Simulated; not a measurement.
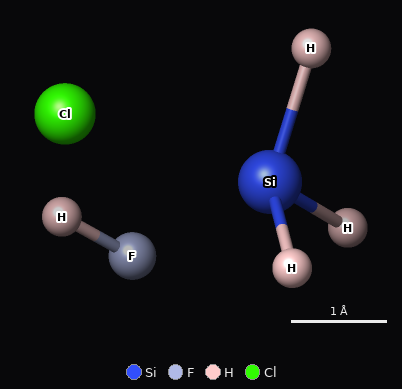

Figure 1. The starting structure (ball-and-stick view, seen at a tilt). Bond lengths as drawn: F–H 1.04 Å and H–Si 1.47 to 1.49 Å.

## SiH$_{4}$ClF: molecular dynamics (part 1 of 3)

SiH$_{4}$ClF, computed with RKS B3LYP/6-31G*.

It belongs to a series of runs on one base structure; here: dynamics from the highest image of the converged band.

### The input
```yaml
crystal:
  periodic: [false, false, false]
  atoms:
    - { symbol: Si, position_ang: [-0.154877, -0.044454, -0.077434] }
    - { symbol: F, position_ang: [-0.140245, 0.271168, 1.865651] }
    - { symbol: H, position_ang: [1.316636, -0.100498, 0.1414] }
    - { symbol: H, position_ang: [-0.467092, 1.242342, -0.725479] }
    - { symbol: H, position_ang: [-0.434011, -1.270722, -0.856845] }
    - { symbol: Cl, position_ang: [-2.424838, -0.259648, 0.799873] }
    - { symbol: H, position_ang: [-1.166774, 0.161812, 1.949433] }
basis:
  gaussian: { orbitals: "6-31G*" }
hamiltonian:
  xc: b3lyp
md:
  timestep: 0.5
  n_steps: 200
  ensemble: nve
  temperature: 300.0
  initial_velocities: maxwell_boltzmann
  seed: 10495
```

Hardware: 1 thread of Arm Neoverse V1, 24 GiB of memory available, shared host.

Command:
```bash
dft run input.yaml --threads 1 --pin off --max-ram 2048MiB --backend cpu --events-out ev --progress --plain --runs-dir out
```

### The program's output
```
Engine: dft, aarch64-unknown-linux-gnu
Functional definition: B3LYP
  parameter a0 = 0.2
  parameter ax = 0.72
  parameter ac = 0.81
  exchange = (1 - a0 - ax)*slater_x + ax*b88_x + a0*exact_x
  correlation = (1 - ac)*vwn_rpa_c + ac*lyp_c
637 factors; integrals over basis functions are off by at most 7.5e-4 eV
mean field evaluation 1: about -23180.8410 eV, gradient 2.4e1 eV
mean field evaluation 2: about -23180.5574 eV, gradient 3.0e1 eV
mean field evaluation 4: about -23181.9495 eV, gradient 1.3e0 eV
mean field evaluation 8: about -23181.9658 eV, gradient 5.9e-3 eV
mean field -23181.96577773 eV, -851.9215290309 hartree, gradient 4.2e-5 eV, S^2 0.000000; 0 other end points of the search recorded, 0 dependent functions left out
the calculation of the forces begins
reference -23181.96599630 eV, -851.9215370630 hartree; 22, 22 occupied and 39, 39 virtual orbitals, 637 factors
md step     0: t =     0.00 fs  T =   300.0 K  F+E_penalty+E_count = -23181.96577773 eV  E_kin = 0.193890 eV  conserved = -23181.77188774 eV  (23 SCF iters)
these checks for a lower state are left out or cut short: starts, cluster_reference, orbital_swaps, neighbouring_geometries, increment
637 factors; integrals over basis functions are off by at most 7.5e-4 eV
mean field evaluation 16: about -23181.9624 eV, gradient 5.3e-2 eV
mean field -23181.96243914 eV, -851.9214063400 hartree, gradient 7.9e-5 eV, S^2 0.000000; 0 other end points of the search recorded, 0 dependent functions left out
the calculation of the forces begins
reference -23181.96265753 eV, -851.9214143656 hartree; 22, 22 occupied and 39, 39 virtual orbitals, 637 factors
md step     1: t =     0.50 fs  T =   294.9 K  F+E_penalty+E_count = -23181.96243914 eV  E_kin = 0.190571 eV  conserved = -23181.77186834 eV  (26 SCF iters)
[... from here on the SCF iterations and repeated set-up lines of each step are left out, up to the last step ...]
md step     2: t =     1.00 fs  T =   279.9 K  F+E_penalty+E_count = -23181.95267009 eV  E_kin = 0.180896 eV  conserved = -23181.77177364 eV  (26 SCF iters)
md step     3: t =     1.50 fs  T =   257.5 K  F+E_penalty+E_count = -23181.93802629 eV  E_kin = 0.166412 eV  conserved = -23181.77161398 eV  (26 SCF iters)
md step     4: t =     2.00 fs  T =   231.5 K  F+E_penalty+E_count = -23181.92105389 eV  E_kin = 0.149633 eV  conserved = -23181.77142047 eV  (24 SCF iters)
md step     5: t =     2.50 fs  T =   206.6 K  F+E_penalty+E_count = -23181.90479604 eV  E_kin = 0.133556 eV  conserved = -23181.77123978 eV  (24 SCF iters)
md step     6: t =     3.00 fs  T =   187.1 K  F+E_penalty+E_count = -23181.89207357 eV  E_kin = 0.120953 eV  conserved = -23181.77112041 eV  (23 SCF iters)
md step     7: t =     3.50 fs  T =   175.8 K  F+E_penalty+E_count = -23181.88474405 eV  E_kin = 0.113649 eV  conserved = -23181.77109538 eV  (22 SCF iters)
md step     8: t =     4.00 fs  T =   173.3 K  F+E_penalty+E_count = -23181.88319865 eV  E_kin = 0.112029 eV  conserved = -23181.77116946 eV  (23 SCF iters)
md step     9: t =     4.50 fs  T =   177.9 K  F+E_penalty+E_count = -23181.88629022 eV  E_kin = 0.114973 eV  conserved = -23181.77131676 eV  (23 SCF iters)
md step    10: t =     5.00 fs  T =   186.0 K  F+E_penalty+E_count = -23181.89172097 eV  E_kin = 0.120229 eV  conserved = -23181.77149210 eV  (22 SCF iters)
md step    11: t =     5.50 fs  T =   193.5 K  F+E_penalty+E_count = -23181.89673009 eV  E_kin = 0.125082 eV  conserved = -23181.77164775 eV  (23 SCF iters)
md step    12: t =     6.00 fs  T =   196.6 K  F+E_penalty+E_count = -23181.89882834 eV  E_kin = 0.127080 eV  conserved = -23181.77174811 eV  (23 SCF iters)
md step    13: t =     6.50 fs  T =   192.8 K  F+E_penalty+E_count = -23181.89635447 eV  E_kin = 0.124576 eV  conserved = -23181.77177818 eV  (24 SCF iters)
md step    14: t =     7.00 fs  T =   181.0 K  F+E_penalty+E_count = -23181.88873490 eV  E_kin = 0.116994 eV  conserved = -23181.77174051 eV  (24 SCF iters)
md step    15: t =     7.50 fs  T =   162.2 K  F+E_penalty+E_count = -23181.87646073 eV  E_kin = 0.104810 eV  conserved = -23181.77165082 eV  (24 SCF iters)
md step    16: t =     8.00 fs  T =   138.2 K  F+E_penalty+E_count = -23181.86086030 eV  E_kin = 0.089330 eV  conserved = -23181.77153030 eV  (23 SCF iters)
md step    17: t =     8.50 fs  T =   112.0 K  F+E_penalty+E_count = -23181.84377521 eV  E_kin = 0.072375 eV  conserved = -23181.77140035 eV  (23 SCF iters)
md step    18: t =     9.00 fs  T =    86.6 K  F+E_penalty+E_count = -23181.82722398 eV  E_kin = 0.055945 eV  conserved = -23181.77127935 eV  (23 SCF iters)
md step    19: t =     9.50 fs  T =    64.9 K  F+E_penalty+E_count = -23181.81310655 eV  E_kin = 0.041925 eV  conserved = -23181.77118130 eV  (24 SCF iters)
md step    20: t =    10.00 fs  T =    49.3 K  F+E_penalty+E_count = -23181.80297394 eV  E_kin = 0.031858 eV  conserved = -23181.77111578 eV  (22 SCF iters)
md step    21: t =    10.50 fs  T =    41.4 K  F+E_penalty+E_count = -23181.79786787 eV  E_kin = 0.026780 eV  conserved = -23181.77108830 eV  (22 SCF iters)
md step    22: t =    11.00 fs  T =    42.0 K  F+E_penalty+E_count = -23181.79822660 eV  E_kin = 0.027126 eV  conserved = -23181.77110083 eV  (23 SCF iters)
md step    23: t =    11.50 fs  T =    50.6 K  F+E_penalty+E_count = -23181.80385069 eV  E_kin = 0.032699 eV  conserved = -23181.77115211 eV  (23 SCF iters)
md step    24: t =    12.00 fs  T =    66.0 K  F+E_penalty+E_count = -23181.81392471 eV  E_kin = 0.042687 eV  conserved = -23181.77123763 eV  (23 SCF iters)
md step    25: t =    12.50 fs  T =    86.3 K  F+E_penalty+E_count = -23181.82709437 eV  E_kin = 0.055745 eV  conserved = -23181.77134937 eV  (23 SCF iters)
md step    26: t =    13.00 fs  T =   108.5 K  F+E_penalty+E_count = -23181.84160234 eV  E_kin = 0.070127 eV  conserved = -23181.77147534 eV  (23 SCF iters)
md step    27: t =    13.50 fs  T =   129.8 K  F+E_penalty+E_count = -23181.85548804 eV  E_kin = 0.083889 eV  conserved = -23181.77159933 eV  (24 SCF iters)
md step    28: t =    14.00 fs  T =   147.2 K  F+E_penalty+E_count = -23181.86685225 eV  E_kin = 0.095151 eV  conserved = -23181.77170134 eV  (24 SCF iters)
md step    29: t =    14.50 fs  T =   158.5 K  F+E_penalty+E_count = -23181.87417494 eV  E_kin = 0.102415 eV  conserved = -23181.77175974 eV  (25 SCF iters)
md step    30: t =    15.00 fs  T =   162.3 K  F+E_penalty+E_count = -23181.87664991 eV  E_kin = 0.104894 eV  conserved = -23181.77175574 eV  (26 SCF iters)
md step    31: t =    15.50 fs  T =   159.0 K  F+E_penalty+E_count = -23181.87446550 eV  E_kin = 0.102786 eV  conserved = -23181.77167992 eV  (26 SCF iters)
md step    32: t =    16.00 fs  T =   150.7 K  F+E_penalty+E_count = -23181.86892993 eV  E_kin = 0.097391 eV  conserved = -23181.77153901 eV  (24 SCF iters)
md step    33: t =    16.50 fs  T =   140.8 K  F+E_penalty+E_count = -23181.86233896 eV  E_kin = 0.090978 eV  conserved = -23181.77136093 eV  (24 SCF iters)
md step    34: t =    17.00 fs  T =   133.6 K  F+E_penalty+E_count = -23181.85752830 eV  E_kin = 0.086338 eV  conserved = -23181.77119071 eV  (23 SCF iters)
md step    35: t =    17.50 fs  T =   133.2 K  F+E_penalty+E_count = -23181.85717077 eV  E_kin = 0.086092 eV  conserved = -23181.77107918 eV  (23 SCF iters)
md step    36: t =    18.00 fs  T =   142.3 K  F+E_penalty+E_count = -23181.86300388 eV  E_kin = 0.091940 eV  conserved = -23181.77106352 eV  (22 SCF iters)
md step    37: t =    18.50 fs  T =   161.1 K  F+E_penalty+E_count = -23181.87526397 eV  E_kin = 0.104111 eV  conserved = -23181.77115342 eV  (23 SCF iters)
md step    38: t =    19.00 fs  T =   187.6 K  F+E_penalty+E_count = -23181.89254932 eV  E_kin = 0.121224 eV  conserved = -23181.77132499 eV  (23 SCF iters)
md step    39: t =    19.50 fs  T =   217.6 K  F+E_penalty+E_count = -23181.91218260 eV  E_kin = 0.140651 eV  conserved = -23181.77153119 eV  (24 SCF iters)
md step    40: t =    20.00 fs  T =   246.3 K  F+E_penalty+E_count = -23181.93092958 eV  E_kin = 0.159210 eV  conserved = -23181.77171954 eV  (24 SCF iters)
md step    41: t =    20.50 fs  T =   269.2 K  F+E_penalty+E_count = -23181.94580962 eV  E_kin = 0.173961 eV  conserved = -23181.77184857 eV  (26 SCF iters)
md step    42: t =    21.00 fs  T =   282.9 K  F+E_penalty+E_count = -23181.95474197 eV  E_kin = 0.182844 eV  conserved = -23181.77189835 eV  (26 SCF iters)
md step    43: t =    21.50 fs  T =   286.3 K  F+E_penalty+E_count = -23181.95687687 eV  E_kin = 0.185007 eV  conserved = -23181.77186942 eV  (26 SCF iters)
md step    44: t =    22.00 fs  T =   279.8 K  F+E_penalty+E_count = -23181.95260415 eV  E_kin = 0.180826 eV  conserved = -23181.77177779 eV  (26 SCF iters)
md step    45: t =    22.50 fs  T =   265.6 K  F+E_penalty+E_count = -23181.94331715 eV  E_kin = 0.171670 eV  conserved = -23181.77164721 eV  (26 SCF iters)
md step    46: t =    23.00 fs  T =   246.9 K  F+E_penalty+E_count = -23181.93104694 eV  E_kin = 0.159544 eV  conserved = -23181.77150285 eV  (24 SCF iters)
md step    47: t =    23.50 fs  T =   227.0 K  F+E_penalty+E_count = -23181.91806470 eV  E_kin = 0.146697 eV  conserved = -23181.77136737 eV  (24 SCF iters)
md step    48: t =    24.00 fs  T =   209.3 K  F+E_penalty+E_count = -23181.90651730 eV  E_kin = 0.135258 eV  conserved = -23181.77125904 eV  (24 SCF iters)
md step    49: t =    24.50 fs  T =   196.4 K  F+E_penalty+E_count = -23181.89812909 eV  E_kin = 0.126938 eV  conserved = -23181.77119127 eV  (24 SCF iters)
md step    50: t =    25.00 fs  T =   190.0 K  F+E_penalty+E_count = -23181.89398188 eV  E_kin = 0.122810 eV  conserved = -23181.77117221 eV  (24 SCF iters)
md step    51: t =    25.50 fs  T =   190.6 K  F+E_penalty+E_count = -23181.89438002 eV  E_kin = 0.123175 eV  conserved = -23181.77120546 eV  (26 SCF iters)
md step    52: t =    26.00 fs  T =   197.3 K  F+E_penalty+E_count = -23181.89880504 eV  E_kin = 0.127517 eV  conserved = -23181.77128757 eV  (26 SCF iters)
md step    53: t =    26.50 fs  T =   208.2 K  F+E_penalty+E_count = -23181.90598107 eV  E_kin = 0.134575 eV  conserved = -23181.77140606 eV  (26 SCF iters)
md step    54: t =    27.00 fs  T =   220.5 K  F+E_penalty+E_count = -23181.91407441 eV  E_kin = 0.142534 eV  conserved = -23181.77154021 eV  (25 SCF iters)
md step    55: t =    27.50 fs  T =   231.1 K  F+E_penalty+E_count = -23181.92103340 eV  E_kin = 0.149372 eV  conserved = -23181.77166127 eV  (24 SCF iters)
md step    56: t =    28.00 fs  T =   237.2 K  F+E_penalty+E_count = -23181.92504053 eV  E_kin = 0.153301 eV  conserved = -23181.77173927 eV  (28 SCF iters)
md step    57: t =    28.50 fs  T =   237.1 K  F+E_penalty+E_count = -23181.92496828 eV  E_kin = 0.153213 eV  conserved = -23181.77175480 eV  (28 SCF iters)
md step    58: t =    29.00 fs  T =   230.5 K  F+E_penalty+E_count = -23181.92066212 eV  E_kin = 0.148952 eV  conserved = -23181.77171046 eV  (28 SCF iters)
md step    59: t =    29.50 fs  T =   218.6 K  F+E_penalty+E_count = -23181.91288745 eV  E_kin = 0.141255 eV  conserved = -23181.77163230 eV  (24 SCF iters)
md step    60: t =    30.00 fs  T =   203.3 K  F+E_penalty+E_count = -23181.90293073 eV  E_kin = 0.131376 eV  conserved = -23181.77155489 eV  (28 SCF iters)
md step    61: t =    30.50 fs  T =   186.6 K  F+E_penalty+E_count = -23181.89207970 eV  E_kin = 0.120581 eV  conserved = -23181.77149865 eV  (23 SCF iters)
md step    62: t =    31.00 fs  T =   170.0 K  F+E_penalty+E_count = -23181.88131301 eV  E_kin = 0.109855 eV  conserved = -23181.77145772 eV  (23 SCF iters)
md step    63: t =    31.50 fs  T =   154.7 K  F+E_penalty+E_count = -23181.87136427 eV  E_kin = 0.099951 eV  conserved = -23181.77141282 eV  (23 SCF iters)
md step    64: t =    32.00 fs  T =   141.8 K  F+E_penalty+E_count = -23181.86299224 eV  E_kin = 0.091638 eV  conserved = -23181.77135390 eV  (22 SCF iters)
md step    65: t =    32.50 fs  T =   132.8 K  F+E_penalty+E_count = -23181.85712925 eV  E_kin = 0.085837 eV  conserved = -23181.77129198 eV  (22 SCF iters)
md step    66: t =    33.00 fs  T =   129.2 K  F+E_penalty+E_count = -23181.85472593 eV  E_kin = 0.083474 eV  conserved = -23181.77125165 eV  (22 SCF iters)
md step    67: t =    33.50 fs  T =   131.7 K  F+E_penalty+E_count = -23181.85639349 eV  E_kin = 0.085140 eV  conserved = -23181.77125324 eV  (22 SCF iters)
md step    68: t =    34.00 fs  T =   140.5 K  F+E_penalty+E_count = -23181.86209684 eV  E_kin = 0.090796 eV  conserved = -23181.77130077 eV  (23 SCF iters)
md step    69: t =    34.50 fs  T =   154.3 K  F+E_penalty+E_count = -23181.87107970 eV  E_kin = 0.099697 eV  conserved = -23181.77138301 eV  (23 SCF iters)
md step    70: t =    35.00 fs  T =   171.0 K  F+E_penalty+E_count = -23181.88202118 eV  E_kin = 0.110540 eV  conserved = -23181.77148154 eV  (23 SCF iters)
md step    71: t =    35.50 fs  T =   188.3 K  F+E_penalty+E_count = -23181.89330311 eV  E_kin = 0.121722 eV  conserved = -23181.77158109 eV  (23 SCF iters)
md step    72: t =    36.00 fs  T =   203.6 K  F+E_penalty+E_count = -23181.90325702 eV  E_kin = 0.131585 eV  conserved = -23181.77167168 eV  (22 SCF iters)
md step    73: t =    36.50 fs  T =   214.5 K  F+E_penalty+E_count = -23181.91035392 eV  E_kin = 0.138611 eV  conserved = -23181.77174336 eV  (29 SCF iters)
md step    74: t =    37.00 fs  T =   219.1 K  F+E_penalty+E_count = -23181.91339735 eV  E_kin = 0.141618 eV  conserved = -23181.77177980 eV  (29 SCF iters)
md step    75: t =    37.50 fs  T =   216.7 K  F+E_penalty+E_count = -23181.91180845 eV  E_kin = 0.140052 eV  conserved = -23181.77175673 eV  (28 SCF iters)
md step    76: t =    38.00 fs  T =   207.9 K  F+E_penalty+E_count = -23181.90601487 eV  E_kin = 0.134365 eV  conserved = -23181.77165020 eV  (28 SCF iters)
md step    77: t =    38.50 fs  T =   195.5 K  F+E_penalty+E_count = -23181.89778675 eV  E_kin = 0.126327 eV  conserved = -23181.77145994 eV  (28 SCF iters)
md step    78: t =    39.00 fs  T =   184.1 K  F+E_penalty+E_count = -23181.89018331 eV  E_kin = 0.118952 eV  conserved = -23181.77123092 eV  (23 SCF iters)
md step    79: t =    39.50 fs  T =   179.1 K  F+E_penalty+E_count = -23181.88681295 eV  E_kin = 0.115764 eV  conserved = -23181.77104907 eV  (24 SCF iters)
md step    80: t =    40.00 fs  T =   184.9 K  F+E_penalty+E_count = -23181.89050252 eV  E_kin = 0.119504 eV  conserved = -23181.77099830 eV  (22 SCF iters)
md step    81: t =    40.50 fs  T =   202.6 K  F+E_penalty+E_count = -23181.90203055 eV  E_kin = 0.130926 eV  conserved = -23181.77110482 eV  (22 SCF iters)
md step    82: t =    41.00 fs  T =   229.7 K  F+E_penalty+E_count = -23181.91974790 eV  E_kin = 0.148432 eV  conserved = -23181.77131584 eV  (22 SCF iters)
md step    83: t =    41.50 fs  T =   261.2 K  F+E_penalty+E_count = -23181.94037102 eV  E_kin = 0.168834 eV  conserved = -23181.77153683 eV  (23 SCF iters)
md step    84: t =    42.00 fs  T =   292.0 K  F+E_penalty+E_count = -23181.96040682 eV  E_kin = 0.188714 eV  conserved = -23181.77169264 eV  (29 SCF iters)
md step    85: t =    42.50 fs  T =   318.1 K  F+E_penalty+E_count = -23181.97733699 eV  E_kin = 0.205580 eV  conserved = -23181.77175710 eV  (29 SCF iters)
md step    86: t =    43.00 fs  T =   337.8 K  F+E_penalty+E_count = -23181.99007211 eV  E_kin = 0.218326 eV  conserved = -23181.77174628 eV  (29 SCF iters)
md step    87: t =    43.50 fs  T =   351.3 K  F+E_penalty+E_count = -23181.99874562 eV  E_kin = 0.227052 eV  conserved = -23181.77169365 eV  (22 SCF iters)
md step    88: t =    44.00 fs  T =   359.9 K  F+E_penalty+E_count = -23182.00421138 eV  E_kin = 0.232583 eV  conserved = -23181.77162831 eV  (23 SCF iters)
md step    89: t =    44.50 fs  T =   365.2 K  F+E_penalty+E_count = -23182.00757062 eV  E_kin = 0.236003 eV  conserved = -23181.77156774 eV  (23 SCF iters)
md step    90: t =    45.00 fs  T =   368.8 K  F+E_penalty+E_count = -23182.00986499 eV  E_kin = 0.238345 eV  conserved = -23181.77151962 eV  (23 SCF iters)
md step    91: t =    45.50 fs  T =   372.0 K  F+E_penalty+E_count = -23182.01192574 eV  E_kin = 0.240439 eV  conserved = -23181.77148716 eV  (24 SCF iters)
md step    92: t =    46.00 fs  T =   375.7 K  F+E_penalty+E_count = -23182.01431501 eV  E_kin = 0.242845 eV  conserved = -23181.77147009 eV  (24 SCF iters)
md step    93: t =    46.50 fs  T =   380.4 K  F+E_penalty+E_count = -23182.01733463 eV  E_kin = 0.245871 eV  conserved = -23181.77146361 eV  (28 SCF iters)
md step    94: t =    47.00 fs  T =   386.3 K  F+E_penalty+E_count = -23182.02112753 eV  E_kin = 0.249674 eV  conserved = -23181.77145383 eV  (28 SCF iters)
md step    95: t =    47.50 fs  T =   393.8 K  F+E_penalty+E_count = -23182.02590708 eV  E_kin = 0.254484 eV  conserved = -23181.77142263 eV  (28 SCF iters)
md step    96: t =    48.00 fs  T =   403.6 K  F+E_penalty+E_count = -23182.03222288 eV  E_kin = 0.260858 eV  conserved = -23181.77136519 eV  (29 SCF iters)
md step    97: t =    48.50 fs  T =   417.3 K  F+E_penalty+E_count = -23182.04099519 eV  E_kin = 0.269686 eV  conserved = -23181.77130965 eV  (29 SCF iters)
md step    98: t =    49.00 fs  T =   435.9 K  F+E_penalty+E_count = -23182.05304614 eV  E_kin = 0.281731 eV  conserved = -23181.77131479 eV  (25 SCF iters)
md step    99: t =    49.50 fs  T =   459.2 K  F+E_penalty+E_count = -23182.06821701 eV  E_kin = 0.296791 eV  conserved = -23181.77142642 eV  (22 SCF iters)
md step   100: t =    50.00 fs  T =   484.4 K  F+E_penalty+E_count = -23182.08470527 eV  E_kin = 0.313077 eV  conserved = -23181.77162857 eV  (22 SCF iters)
md step   101: t =    50.50 fs  T =   506.7 K  F+E_penalty+E_count = -23182.09932832 eV  E_kin = 0.327489 eV  conserved = -23181.77183945 eV  (28 SCF iters)
md step   102: t =    51.00 fs  T =   521.1 K  F+E_penalty+E_count = -23182.10876734 eV  E_kin = 0.336806 eV  conserved = -23181.77196122 eV  (28 SCF iters)
md step   103: t =    51.50 fs  T =   524.7 K  F+E_penalty+E_count = -23182.11105405 eV  E_kin = 0.339114 eV  conserved = -23181.77194045 eV  (28 SCF iters)
md step   104: t =    52.00 fs  T =   517.8 K  F+E_penalty+E_count = -23182.10641661 eV  E_kin = 0.334628 eV  conserved = -23181.77178846 eV  (27 SCF iters)
md step   105: t =    52.50 fs  T =   503.8 K  F+E_penalty+E_count = -23182.09714858 eV  E_kin = 0.325587 eV  conserved = -23181.77156150 eV  (28 SCF iters)
md step   106: t =    53.00 fs  T =   488.1 K  F+E_penalty+E_count = -23182.08676486 eV  E_kin = 0.315437 eV  conserved = -23181.77132799 eV  (28 SCF iters)
md step   107: t =    53.50 fs  T =   476.2 K  F+E_penalty+E_count = -23182.07893052 eV  E_kin = 0.307785 eV  conserved = -23181.77114546 eV  (24 SCF iters)
```

The B3LYP/6-31G* dynamics run behind this (7 atoms in its input) took 6.9 min of wall time on one thread of Arm Neoverse V1. The machine was shared with other jobs. The program was a development build.
